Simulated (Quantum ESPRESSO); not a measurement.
# Si (6H polytype, cell built by hand): band edges, effective masses and transport, part 2 of 8

Wanted: the gap, valleys, effective masses and constant-relaxation-time transport of Si (6H polytype, cell built by hand).

Quantum ESPRESSO 7.5; DFT PBEsol, scalar-relativistic, plane waves, GBRV ultrasoft pseudopotentials.

So far, gap on the ground-state mesh (eV): step 2 (a first look on a coarse mesh) 0.449.

This is not the structure that Si takes at ambient pressure and room temperature (diamond type); it is a model or a phase of other conditions.

## Step 3: Relaxation

Gaps and masses hang on the geometry, which is therefore relaxed at this level first.

File relax.in:

```
 &control
    calculation='vc-relax',
    prefix='x',
    outdir='./tmp',
    pseudo_dir='./pseudo',
    tprnfor=.true.,
    tstress=.true.,
    forc_conv_thr=2.0d-05,
    etot_conv_thr=1.0d-07,
    nstep=40,
 /
 &system
    ibrav=0,
    nat=12,
    ntyp=1,
    ecutwfc=40.0,
    ecutrho=240.0,
    occupations='fixed',
    nbnd=26,
 /
 &electrons
    conv_thr=1.0d-11,
    mixing_beta=0.7,
    electron_maxstep=100,
 /
 &ions
 /
 &cell
    press_conv_thr=0.1,
 /
ATOMIC_SPECIES
 Si     28.0850  Si.upf
CELL_PARAMETERS angstrom
     3.840000000    0.000000000    0.000000000
    -1.920000000    3.325538000    0.000000000
     0.000000000    0.000000000   18.812081000
ATOMIC_POSITIONS crystal
 Si     0.000000000   0.000000000   0.687500000
 Si     0.333333000   0.666667000   0.854167000
 Si     0.666667000   0.333333000   0.020833000
 Si     0.000000000   0.000000000   0.187500000
 Si     0.666667000   0.333333000   0.354167000
 Si     0.333333000   0.666667000   0.520833000
 Si     0.000000000   0.000000000   0.812500000
 Si     0.333333000   0.666667000   0.979167000
 Si     0.666667000   0.333333000   0.145833000
 Si     0.000000000   0.000000000   0.312500000
 Si     0.666667000   0.333333000   0.479167000
 Si     0.333333000   0.666667000   0.645833000
K_POINTS automatic
 9 9 2 0 0 0
```

Started as:

```console
OMP_NUM_THREADS=1 mpirun -n 4 pw.x -nk 4 -in relax.in > relax.out
```

The program printed:

```text
[banner, memory and clock lines left out]
Program PWSCF v.7.5

     Message from routine setup:
     using ibrav=0 with symmetry is DISCOURAGED, use correct ibrav instead

     G-vector sticks info

     bravais-lattice index     =            0
     lattice parameter (alat)  =       7.2565  a.u.
     unit-cell volume          =    1621.1626 (a.u.)^3
     number of atoms/cell      =           12
     number of atomic types    =            1
     number of electrons       =        48.00
     number of Kohn-Sham states=           26
     kinetic-energy cutoff     =      40.0000  Ry
     charge density cutoff     =     240.0000  Ry
     scf convergence threshold =      1.0E-11
     mixing beta               =       0.7000
     number of iterations used =            8  plain     mixing
     energy convergence thresh.=      1.0E-07
     force convergence thresh. =      2.0E-05
     press convergence thresh. =      1.0E-01
     Exchange-correlation= SLA  PW   PSX  PSC
                           (   1   4  10   8   0   0   0)
     nstep                     =           40

     celldm(1)=   7.256548  celldm(2)=   0.000000  celldm(3)=   0.000000
     celldm(4)=   0.000000  celldm(5)=   0.000000  celldm(6)=   0.000000

     crystal axes: (cart. coord. in units of alat)
               a(1) = (   1.000000   0.000000   0.000000 )
               a(2) = (  -0.500000   0.866026   0.000000 )
               a(3) = (   0.000000   0.000000   4.898979 )

     reciprocal axes: (cart. coord. in units 2 pi/alat)
               b(1) = (  1.000000  0.577350 -0.000000 )
               b(2) = (  0.000000  1.154700  0.000000 )
               b(3) = (  0.000000 -0.000000  0.204124 )

     PseudoPot. # 1 for Si read from file:
     ./pseudo/Si.upf
     Pseudo is Ultrasoft + core correction, Zval =  4.0
     Using radial grid of  899 points,  6 beta functions with:
                l(1) =   0
                l(2) =   0
                l(3) =   1
                l(4) =   1
                l(5) =   2
                l(6) =   2
     Q(r) pseudized with  8 coefficients,  rinner =    0.900   0.900   0.900
                                                       0.900   0.900

     atomic species   valence    mass     pseudopotential
     Si                4.00    28.08500     Si( 1.00)

     24 Sym. Ops., with inversion, found (12 have fractional translation)

   Cartesian axes

     site n.     atom                  positions (alat units)
         1        Si     tau(   1) = (   0.0000000   0.0000000   3.3680484  )
         2        Si     tau(   2) = (  -0.0000005   0.5773506   4.1845466  )
         3        Si     tau(   3) = (   0.5000005   0.2886749   0.1020604  )
         4        Si     tau(   4) = (   0.0000000   0.0000000   0.9185586  )
         5        Si     tau(   5) = (   0.5000005   0.2886749   1.7350568  )
         6        Si     tau(   6) = (  -0.0000005   0.5773506   2.5515502  )
         7        Si     tau(   7) = (   0.0000000   0.0000000   3.9804208  )
         8        Si     tau(   8) = (  -0.0000005   0.5773506   4.7969190  )
         9        Si     tau(   9) = (   0.5000005   0.2886749   0.7144329  )
        10        Si     tau(  10) = (   0.0000000   0.0000000   1.5309311  )
        11        Si     tau(  11) = (   0.5000005   0.2886749   2.3474293  )
        12        Si     tau(  12) = (  -0.0000005   0.5773506   3.1639226  )

     number of k points=    24
                       cart. coord. in units 2pi/alat
        k(    1) = (   0.0000000   0.0000000   0.0000000), wk =   0.0123457
        k(    2) = (   0.0000000   0.0000000  -0.1020621), wk =   0.0123457
        k(    3) = (   0.0000000   0.1283000   0.0000000), wk =   0.0740741
        k(    4) = (   0.0000000   0.1283000  -0.1020621), wk =   0.0740741
        k(    5) = (   0.0000000   0.2566001   0.0000000), wk =   0.0740741
        k(    6) = (   0.0000000   0.2566001  -0.1020621), wk =   0.0740741
        k(    7) = (   0.0000000   0.3849001   0.0000000), wk =   0.0740741
        k(    8) = (   0.0000000   0.3849001  -0.1020621), wk =   0.0740741
        k(    9) = (   0.0000000   0.5132002   0.0000000), wk =   0.0740741
        k(   10) = (   0.0000000   0.5132002  -0.1020621), wk =   0.0740741
        k(   11) = (   0.1111111   0.1924501   0.0000000), wk =   0.0740741
        k(   12) = (   0.1111111   0.1924501  -0.1020621), wk =   0.0740741
        k(   13) = (   0.1111111   0.3207501   0.0000000), wk =   0.1481481
        k(   14) = (   0.1111111   0.3207501  -0.1020621), wk =   0.1481481
        k(   15) = (   0.1111111   0.4490501   0.0000000), wk =   0.1481481
        k(   16) = (   0.1111111   0.4490501  -0.1020621), wk =   0.1481481
[...]
Dense  grid:   101629 G-vectors     FFT dimensions: (  36,  36, 180)

     Smooth grid:    55505 G-vectors     FFT dimensions: (  30,  30, 144)

     Initial potential from superposition of free atoms

     starting charge      47.9922, renormalised to      48.0000
     Starting wfcs are   48 randomized atomic wfcs

     per-process dynamical memory:    88.4 Mb

     Self-consistent Calculation

     iteration #  1     ecut=    40.00 Ry     beta= 0.70
     Davidson diagonalization with overlap
     ethr =  1.00E-02,  avg # of iterations =  2.4

     Threshold (ethr) on eigenvalues was too large:
     Diagonalizing with lowered threshold

     Davidson diagonalization with overlap
     ethr =  6.30E-04,  avg # of iterations =  1.1

     total energy              =    -114.70039268 Ry
     estimated scf accuracy    <       0.32513223 Ry

     iteration #  2     ecut=    40.00 Ry     beta= 0.70
     Davidson diagonalization with overlap
     ethr =  6.77E-04,  avg # of iterations =  1.0

     total energy              =    -114.71534718 Ry
     estimated scf accuracy    <       0.01179102 Ry

     iteration #  3     ecut=    40.00 Ry     beta= 0.70
     Davidson diagonalization with overlap
     ethr =  2.46E-05,  avg # of iterations =  6.6

     total energy              =    -114.71787447 Ry
     estimated scf accuracy    <       0.00069944 Ry

     iteration #  4     ecut=    40.00 Ry     beta= 0.70
     Davidson diagonalization with overlap
     ethr =  1.46E-06,  avg # of iterations =  8.2

     total energy              =    -114.71796399 Ry
     estimated scf accuracy    <       0.00286657 Ry

     iteration #  5     ecut=    40.00 Ry     beta= 0.70
     Davidson diagonalization with overlap
     ethr =  1.46E-06,  avg # of iterations =  4.2

     total energy              =    -114.71842477 Ry
     estimated scf accuracy    <       0.00000198 Ry

     iteration #  6     ecut=    40.00 Ry     beta= 0.70
[...]
11        Si     tau(  11) = (   0.4993475   0.2882979   2.3531477  )
        12        Si     tau(  12) = (  -0.0000005   0.5765967   3.1692910  )

     number of k points=    24
                       cart. coord. in units 2pi/alat
[...]
k(   17) = (   0.1112564   0.5781052   0.0000000), wk =   0.0740741
        k(   18) = (   0.1112564   0.5781052  -0.1018208), wk =   0.0740741
        k(   19) = (   0.2225128   0.3854034   0.0000000), wk =   0.0740741
        k(   20) = (   0.2225128   0.3854034  -0.1018208), wk =   0.0740741
        k(   21) = (   0.2225128   0.5138712   0.0000000), wk =   0.1481481
        k(   22) = (   0.2225128   0.5138712  -0.1018208), wk =   0.1481481
        k(   23) = (   0.3337692   0.5781052   0.0000000), wk =   0.0246914
        k(   24) = (   0.3337692   0.5781052  -0.1018208), wk =   0.0246914

     Dense  grid:   101581 G-vectors     FFT dimensions: (  36,  36, 180)

     Smooth grid:    55505 G-vectors     FFT dimensions: (  30,  30, 144)

     Initial potential from superposition of free atoms

     starting charge      47.9922, renormalised to      48.0000
     Starting wfcs are   48 randomized atomic wfcs

     per-process dynamical memory:   104.4 Mb

     Self-consistent Calculation

[...]
c_bands:  1 eigenvalues not converged
     c_bands:  2 eigenvalues not converged
[...]
total energy              =    -114.71870605 Ry
[...]
iteration #  9     ecut=    40.00 Ry     beta= 0.70
     Davidson diagonalization with overlap
     ethr =  1.41E-10,  avg # of iterations =  2.9

     total energy              =    -114.71870607 Ry
     estimated scf accuracy    <          8.8E-11 Ry

     iteration # 10     ecut=    40.00 Ry     beta= 0.70
     Davidson diagonalization with overlap
     ethr =  1.83E-13,  avg # of iterations =  8.5

     total energy              =    -114.71870607 Ry
     estimated scf accuracy    <          7.1E-10 Ry

     iteration # 11     ecut=    40.00 Ry     beta= 0.70
     Davidson diagonalization with overlap
     ethr =  1.83E-13,  avg # of iterations =  3.3

     total energy              =    -114.71870607 Ry
     estimated scf accuracy    <          3.3E-11 Ry

     iteration # 12     ecut=    40.00 Ry     beta= 0.70
     Davidson diagonalization with overlap
     ethr =  1.00E-13,  avg # of iterations =  1.9

     total energy              =    -114.71870607 Ry
     estimated scf accuracy    <          4.6E-12 Ry

     iteration # 13     ecut=    40.00 Ry     beta= 0.70
     Davidson diagonalization with overlap
     ethr =  1.00E-13,  avg # of iterations =  1.2

     total energy              =    -114.71870607 Ry
     estimated scf accuracy    <          5.4E-13 Ry

     iteration # 14     ecut=    40.00 Ry     beta= 0.70
     Davidson diagonalization with overlap
     ethr =  1.00E-13,  avg # of iterations =  1.0

     total energy              =    -114.71870607 Ry
     estimated scf accuracy    <          5.7E-13 Ry

     iteration # 15     ecut=    40.00 Ry     beta= 0.70
     Davidson diagonalization with overlap
     ethr =  1.00E-13,  avg # of iterations =  1.0

     total energy              =    -114.71870607 Ry
     estimated scf accuracy    <          2.8E-13 Ry

     iteration # 16     ecut=    40.00 Ry     beta= 0.70
     Davidson diagonalization with overlap
     ethr =  1.00E-13,  avg # of iterations =  1.0

     End of self-consistent calculation

          k = 0.0000 0.0000 0.0000 (  6941 PWs)   bands (ev):

[...]
k =-0.0000-0.0000-0.1018 (  6984 PWs)   bands (ev):

[...]
k =-0.0000 0.1285 0.0000 (  6957 PWs)   bands (ev):

[...]
k =-0.0000 0.1285-0.1018 (  6930 PWs)   bands (ev):

[...]
k =-0.0000 0.2569 0.0000 (  6933 PWs)   bands (ev):

[...]
k =-0.0000 0.2569-0.1018 (  6932 PWs)   bands (ev):

[...]
k =-0.0000 0.3854 0.0000 (  6912 PWs)   bands (ev):

[...]
k =-0.0000 0.3854-0.1018 (  6912 PWs)   bands (ev):

[...]
k =-0.0000 0.5139 0.0000 (  6928 PWs)   bands (ev):

[...]
k =-0.0000 0.5139-0.1018 (  6934 PWs)   bands (ev):

[...]
k = 0.1113 0.1927 0.0000 (  6941 PWs)   bands (ev):

[...]
k = 0.1113 0.1927-0.1018 (  6952 PWs)   bands (ev):

[...]
k = 0.1113 0.3212 0.0000 (  6915 PWs)   bands (ev):

[...]
k = 0.1113 0.3212-0.1018 (  6922 PWs)   bands (ev):

[...]
k = 0.1113 0.4496 0.0000 (  6912 PWs)   bands (ev):

[...]
k = 0.1113 0.4496-0.1018 (  6930 PWs)   bands (ev):

[...]
k = 0.1113 0.5781 0.0000 (  6922 PWs)   bands (ev):

[...]
7.3311   7.6459

          k = 0.1113 0.5781-0.1018 (  6914 PWs)   bands (ev):

[...]
7.3875   7.3875

          k = 0.2225 0.3854 0.0000 (  6927 PWs)   bands (ev):

[...]
7.9329   8.0556

          k = 0.2225 0.3854-0.1018 (  6908 PWs)   bands (ev):

[...]
7.8427   7.8427

          k = 0.2225 0.5139 0.0000 (  6924 PWs)   bands (ev):

[...]
7.4330   7.8373

          k = 0.2225 0.5139-0.1018 (  6924 PWs)   bands (ev):

[...]
-0.6308  -0.6308   0.0504   0.0504   1.8695   1.8695   2.1598   2.1598
     2.6104   2.6104   3.0919   3.0919   3.8085   3.8085   4.2630   4.2630
     7.7061   7.7061

          k = 0.3338 0.5781 0.0000 (  6879 PWs)   bands (ev):

    -2.6350  -2.6349  -2.5279  -2.5170  -2.4868  -2.4868  -0.8647  -0.8647
    -0.7236  -0.6473  -0.4364  -0.4364   1.4659   1.4659   1.6720   2.0776
     2.3409   2.3409   3.1772   3.1772   3.3572   4.0203   4.0987   4.0987
     7.5709   7.5824

          k = 0.3338 0.5781-0.1018 (  6942 PWs)   bands (ev):

    -2.6348  -2.6348  -2.5225  -2.5225  -2.4870  -2.4870  -0.8619  -0.8619
    -0.6864  -0.6864  -0.4416  -0.4416   1.5037   1.5037   1.8489   1.8489
     2.2281   2.2281   3.3785   3.3785   3.7017   3.7017   3.9463   3.9463
     7.9768   7.9769

     highest occupied, lowest unoccupied level (ev):     6.2288    6.6937

!    total energy              =    -114.71870607 Ry
     estimated scf accuracy    <          4.1E-14 Ry

     The total energy is the sum of the following terms:
     one-electron contribution =      30.58299459 Ry
     hartree contribution      =       6.60319251 Ry
     xc contribution           =     -51.16274620 Ry
     ewald contribution        =    -100.74214696 Ry

     convergence has been achieved in  16 iterations

     Forces acting on atoms (cartesian axes, Ry/au):

[...]
atom    5 type  1   force =     0.00000000    0.00000000    0.00000411
     atom    6 type  1   force =    -0.00000000   -0.00000000   -0.00001284
     atom    7 type  1   force =    -0.00000000   -0.00000000    0.00001770
     atom    8 type  1   force =     0.00000000    0.00000000    0.00001284
     atom    9 type  1   force =     0.00000000    0.00000000   -0.00000411
     atom   10 type  1   force =     0.00000000   -0.00000000    0.00001770
     atom   11 type  1   force =    -0.00000000    0.00000000    0.00001284
     atom   12 type  1   force =     0.00000000    0.00000000   -0.00000411

     Total force =     0.000044     Total SCF correction =     0.000000

     Computing stress (Cartesian axis) and pressure

          total   stress  (Ry/bohr**3)                   (kbar)     P=       -0.00
   0.00000007  -0.00000000  -0.00000000            0.01       -0.00       -0.00
  -0.00000000   0.00000007  -0.00000000           -0.00        0.01       -0.00
  -0.00000000  -0.00000000  -0.00000015           -0.00       -0.00       -0.02

     XML data file, charge density, pseudopotentials, collected wavefunctions
```

It took 6.4 min on 4 MPI ranks of Arm Neoverse V1, shared host; peak memory 0.23 GiB; 26 min of CPU time.

The steps of the relaxation:

```tsv
step	energy less that of the first step (eV)	largest force (eV/Å)	volume (Å³)
1	0.0000	0.1323	240.23
2	-0.0020	0.0623	240.21
3	-0.0033	0.0492	240.17
4	-0.0035	0.0299	240.16
5	-0.0037	0.0123	240.17
6	-0.0037	0.0074	240.17
7	-0.0037	0.0021	240.17
8	-0.0037	0.0010	240.17
9	-0.0037	0.0006	240.17
10	-0.0037	0.0005	240.17
11	-0.0037	0.0005	240.17
```

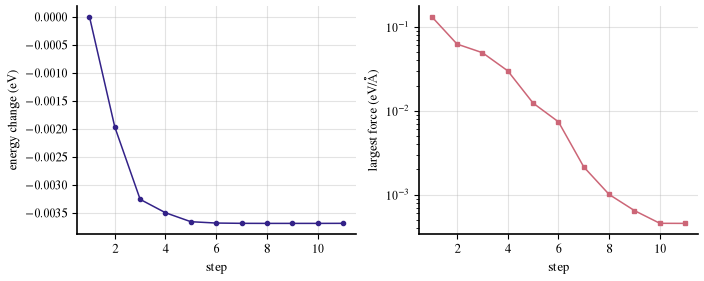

Energy and largest force along the relaxation.

```tsv
conventional cell, symmetrised	before	after	change
a (Å)	3.840	3.835	-0.1 %
b (Å)	3.840	3.835	-0.1 %
c (Å)	18.812	18.857	+0.2 %
volume (Å³/atom)	20.02	20.01	-0.0 %
```

This step gave:

```
free energy                  : -1560.8275 eV
energy per atom              : -130.0690 eV
volume per atom              : 20.01 Å³
pressure                     : 0 GPa
gap on the ground-state mesh : 0.4649 eV
```

The relaxation ends with a largest force of 4.6e-4 eV/Å.

[end of part 2 of 8]

[Launcher and loader lines and one remark on files are left out of these logs.]

[Logs are printed without paths, hosts, clocks, repeated set-up lines and the standing remarks that a program may print on its own settings, such as how far it seeks lower states.]

[Hosts, paths, dates, database ids (printed as entryN), source tags and the programs' standing remarks are cut or masked in the printed files.]
